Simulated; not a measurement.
# Random alloy of the zinc-blende AlAs-InAs line, x = 0.625 (64 atoms), relaxed: mesh and functional compared

Which bonds does the relaxation leave, and how do the Kohn-Sham gap, forces and pressure change with k-mesh and functional?

Calculated with an electronic-structure code: Kohn-Sham DFT, PBE, PAW (set soft_2), plane waves; cutoff 420 eV, Γ point, fermi-dirac smearing of 0.025 eV.

**The cell**

The cell holds 64 atoms: 12 Al, 32 As and 20 In. Its edges and angles: a = 12.035 Å, b = 12.035 Å, c = 12.035 Å, α = 90.0°, β = 90.0°, γ = 90.0°. It derives from AlAs (zinc-blende AlAs-InAs) and InAs, repeated 2×2×2. Zinc-blende AlAs-InAs: 64 atoms, 20 of 32 Al sites given to In at random, cell and internal coordinates interpolated linearly between the end members (Vegard's rule); not relaxed, displaced by a Gaussian of 0.02 Å. Lattice constants are starting values near those of PBE.

Cell and atoms were relaxed with PBE. The walk converged after 4 steps by the program's count, with a largest force component of 0.0108 eV/Å; it began at an r.m.s. force component of 0.48 eV/Å. The edges went from 12.035, 12.035, 12.035 to 12.015, 12.017, 12.015 Å, and the volume from 27.237 to 27.106 Å³ an atom (-0.5 %).

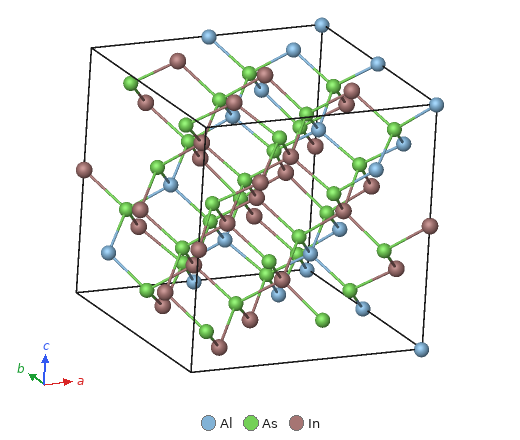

The relaxed cell. Bonds to atoms that aren't drawn are left out. Some periodic images of atoms are drawn too.

The input of the reference single point:

```yaml
crystal:
  lattice:
    - [12.01486, 0.00143, 0.00112]
    - [0.00143, 12.01718, 0.00232]
    - [0.00112, 0.00232, 12.01481]
  atoms:
    - { symbol: Al, position: [0.99591, 0.99747, 0.9977] }
    - { symbol: As, position: [0.1158, 0.11492, 0.11814] }
    - { symbol: In, position: [0.99708, 0.2518, 0.24514] }
    - { symbol: As, position: [0.12459, 0.37557, 0.37416] }
    [... 58 atom lines left out ...]
    - { symbol: In, position: [0.74841, 0.74757, 0.50055] }
    - { symbol: As, position: [0.86628, 0.87991, 0.63211] }
kpoints:
  mp_grid: { grid: [1, 1, 1] }
hamiltonian:
  xc: pbe
scf:
  occupations: { method: fermi_dirac, width: 0.025 }
output:
  forces: true
  stress: true
  populations: true
  dos:
    method: { smearing: { sigma: 0.08 } }
    de: 0.05
    projected: { site_lists: { Al: [Al], As: [As], In: [In] } }
  eigenvalues: true
  write_density: true
  write_potential: true
  volumetric_format: npy
```

**Bonds after relaxation**

Bonds by pair of elements; cutoffs follow the first minimum of g(r), held within bounds set by covalent radii, and pairs that aren't listed don't count as bonded:

| pair A-B | cutoff (Å) | bonds | mean length (Å) | spread (Å) | shortest (Å) | B about A | A about B |
| --- | --- | --- | --- | --- | --- | --- | --- |
| As-In | 3.08 | 80 | 2.66 | 0.016 | 2.62 | 2.5 | 4 |
| As-Al | 2.93 | 48 | 2.51 | 0.022 | 2.46 | 1.5 | 4 |

How many atoms have how many bonded neighbours:

| element | mean | 4 |
| --- | --- | --- |
| Al | 4 | 12 |
| As | 4 | 32 |
| In | 4 | 20 |

**Levels of theory**

Single points at the relaxed geometry:

```
functional  k-mesh  Kohn-Sham gap (eV)  pressure (GPa)  r.m.s. force component (eV/Å)  SCF cycles     time
       PBE   1×1×1               0.218            0.00                          0.003           9     36 s
       PBE   2×2×2               0.233           -0.05                          0.013           9  6.1 min
     HSE06   1×1×1               1.012           -1.91                          0.036          26   13 min
    r2SCAN   1×1×1               0.695           -1.96                          0.021           9     72 s
    PBEsol   1×1×1               0.139           -2.22                          0.031           8     33 s
```

The gap is that between the highest filled and lowest empty Kohn-Sham level on the run's k-points. Cutoffs: 420 eV for PBE, HSE06 and PBEsol; 500 eV for r2SCAN. Times come from shared hosts and are rough.

**Findings**

The Kohn-Sham gap is 0.22 eV with PBE on the 1×1×1 mesh and 0.23 eV on 2×2×2. On the 1×1×1 mesh HSE06 changes the gap by +0.79 eV against PBE. Carrying that shift over to the 2×2×2 mesh gives 0.23 + 0.79 = 1.03 eV, an estimate that takes the shift to be alike at all k-points. On the reference's mesh the gap changes with r2SCAN by +0.48 eV and PBEsol by -0.08 eV. Against the reference the pressure changes with HSE06 by -1.9 GPa, r2SCAN by -2.0 GPa and PBEsol by -2.2 GPa; a negative change means a smaller volume than PBE would take. The denser mesh moves the energy by -69.2 meV/atom and the pressure by -0.06 GPa, so the reference mesh, on which the relaxation ran, isn't converged.

Limits: All single points share the geometry relaxed with PBE. One random arrangement of the atoms on their sites. In some runs the program notes that it cut back its work space to fit the memory limit, the gap was narrow in the semilocal warm-up, the exchange threshold is loose for the stress and the SCF threshold is loose for the stress. Spin–orbit coupling is left out; it splits the top valence bands of compounds with Ge, As, Se, Sb or Te and narrows their gaps.

Wall times in the study that this comes from, which may hold more runs than are used here (Al3In5As8, 64 atoms), all on 4 threads of Arm Neoverse V2, shared host:

| run | level | k-mesh | cutoff | wall time |
| --- | --- | --- | --- | --- |
| SCF | PBE | 1×1×1 | 420 eV | 17 s |
| cell relaxation | PBE | 1×1×1 | 420 eV | 97 s |
| SCF and DOS | PBE | 1×1×1 | 420 eV | 36 s |
| SCF and DOS | PBE | 2×2×2 | 420 eV | 6.1 min |
| SCF and DOS | HSE06 | 1×1×1 | 420 eV | 13 min |
| SCF and DOS | r2SCAN | 1×1×1 | 500 eV | 72 s |
| SCF and DOS | PBEsol | 1×1×1 | 420 eV | 33 s |

[Logs are printed without paths, hosts, clocks, repeated set-up lines and the standing remarks that a program may print on its own settings, such as how far it seeks lower states.]

[Hosts, paths, dates, database ids (printed as entryN), source tags and the programs' standing remarks are cut or masked in the printed files.]
